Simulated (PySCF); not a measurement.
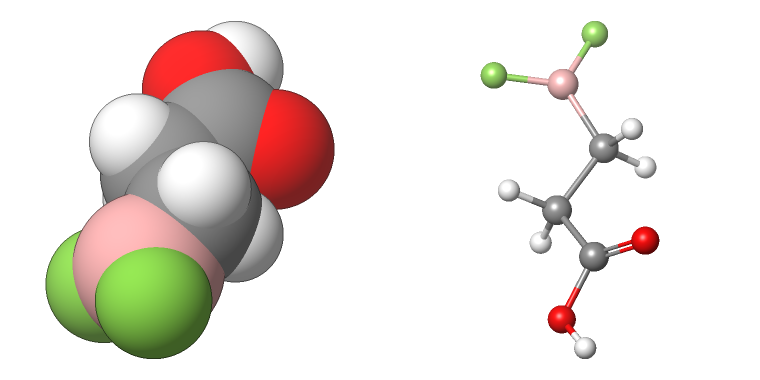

The same structure drawn twice, from different directions. Colours: oxygen red, carbon grey, boron pink, fluorine green, hydrogen white.

Computed geometry: GFN2-xTB optimisation. No frequency run is at hand to confirm it as a minimum.

Give the formula.

Answer. C3H5BF2O2, 13 atoms: 3 carbon, 5 hydrogen, 1 boron, 2 fluorine and 2 oxygen.

How many bonds of each kind are drawn?

Answer. 4 C–H, 2 C–O, 2 C–C, 2 B–F, 1 C–B, 1 O–H.

Does it have rings?

Answer. It has no ring.

Name some functional groups or characteristic bonds that it holds.

Answer. Among them: carboxylic acid.

Give a SMILES string for it.

Answer. O=C(O)CCB(F)F

The parts below concern this one geometry. Atoms keep their numbers from picture to picture.

Symmetry

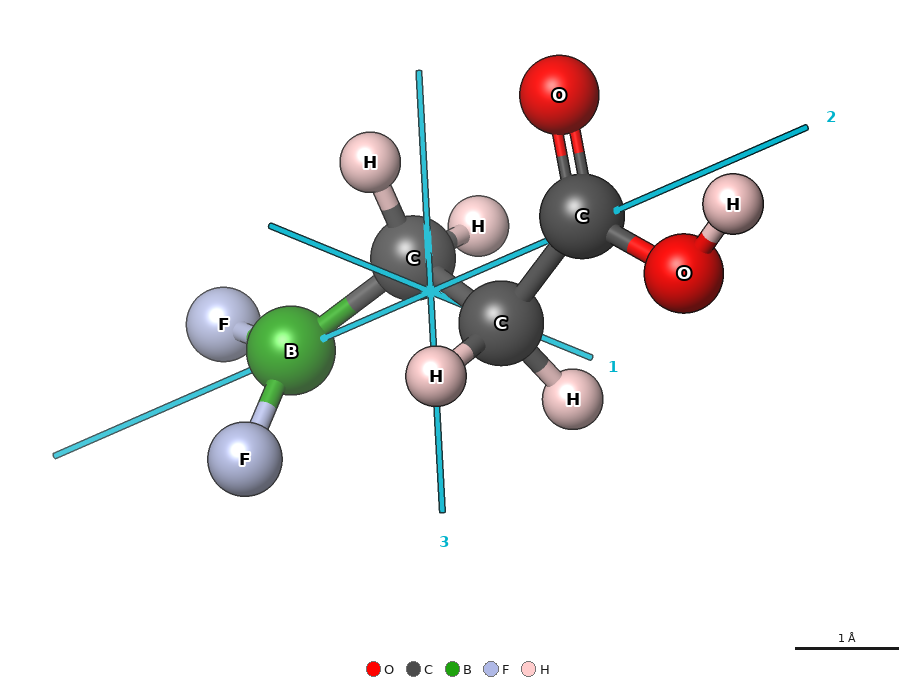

The three principal axes of inertia are drawn and numbered. Atoms fade into the background with distance from the viewer. No frequency run is at hand to confirm it as a minimum. Masses are those of the most abundant isotopes; constants are for the rigid equilibrium geometry.

Which line is the a axis (least moment of inertia), which b and which c?

Answer. a is line 2, b is line 3, c is line 1; the moments are 96.4, 608, 673 u Å².

What kind of rotor is it, and what are its rotational constants in GHz?

Answer. An asymmetric top (C1): A = 5.24, B = 0.832, C = 0.751 GHz. Ray's parameter κ is −0.96, close to the prolate limit.

Spin–spin coupling

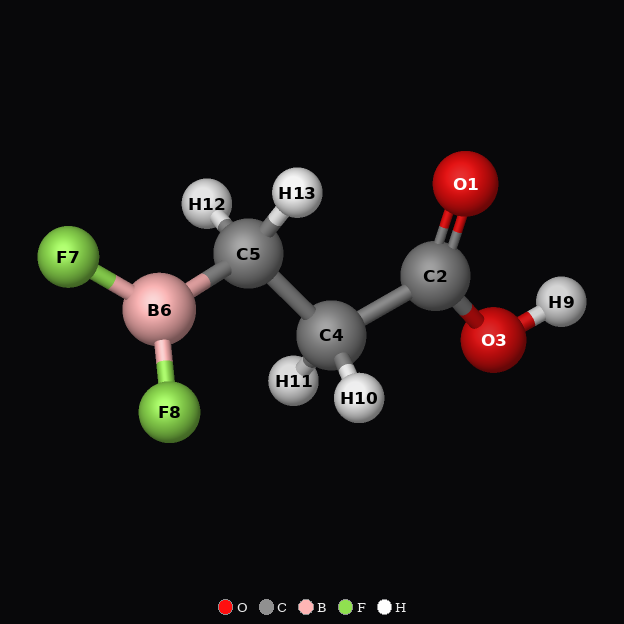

No frequency run is at hand to confirm it as a minimum. Method: B3LYP/pcJ-1 indirect spin-spin coupling, non-relativistic, gas phase (PySCF 2.14.0). Isotopes: 11B, 13C, 19F, 1H, 17O.

Give the spin–spin coupling constants of these pairs, with the number of bonds between them: B6/F7, B6/F8, C5/F8, C5/F7, B6/H12, B6/H13, F7/F8, C2/B6, C4/F7, C4/F8, B6/H10, F7/H12, F8/H13, F8/H12.

| pair | bonds apart | J (Hz) |
| --- | --- | --- |
| B6, F7 | 1 | −131.7 |
| B6, F8 | 1 | −135.5 |
| C5, F8 | 2 | 27.8 |
| C5, F7 | 2 | 31.2 |
| B6, H12 | 2 | −6.1 |
| B6, H13 | 2 | −7.0 |
| F7, F8 | 2 | −206.0 |
| C2, B6 | 3 | 7.8 |
| C4, F7 | 3 | 6.6 |
| C4, F8 | 3 | −1.7 |
| B6, H10 | 3 | 4.6 |
| F7, H12 | 3 | −1.5 |
| F8, H13 | 3 | 4.7 |
| F8, H12 | 3 | 11.1 |

Density functionals are unreliable for couplings to fluorine, so those rows may be far off.

Electronic properties

No frequency run is at hand to confirm it as a minimum. Properties computed with B3LYP/pcJ-1, gas phase (PySCF 2.14.0).

Computed properties:

- dipole moment: 2.02 D
- HOMO energy (Kohn–Sham orbital): −8.07 eV
- LUMO energy (Kohn–Sham orbital): −0.30 eV
- HOMO–LUMO gap: 7.77 eV

Quadrupole coupling

No frequency run is at hand to confirm it as a minimum. Electric field gradients from the ground-state density, B3LYP/pcJ-1 (PySCF 2.14.0), non-relativistic apart from any core potentials.

Give the largest field-gradient component, the quadrupole coupling constant and the asymmetry for 17O at O1 (Q = −25.6 mb), 17O at O3 (Q = −25.6 mb), 11B at B6 (Q = 40.59 mb), 2H at H9 (Q = 2.86 mb), 2H at H10 (Q = 2.86 mb).

| atom | V_zz (a.u.) | e²qQ/h (MHz) | η |
| --- | --- | --- | --- |
| O1 | −1.564 | 9.41 | 0.20 |
| O3 | 1.635 | −9.84 | 0.43 |
| B6 | 0.348 | 3.32 | 0.72 |
| H9 | 0.419 | 0.282 | 0.10 |
| H10 | 0.287 | 0.193 | 0.04 |

The geometry is semi-empirical. Around B such bond lengths and angles can be off by a tenth of an ångström or more and by several degrees, and values that hang on the shape move with them.

Cost: the B3LYP/pcJ-1 indirect spin-spin coupling run behind this (13 atoms in its input) needed 51 s on one thread (processor not recorded).
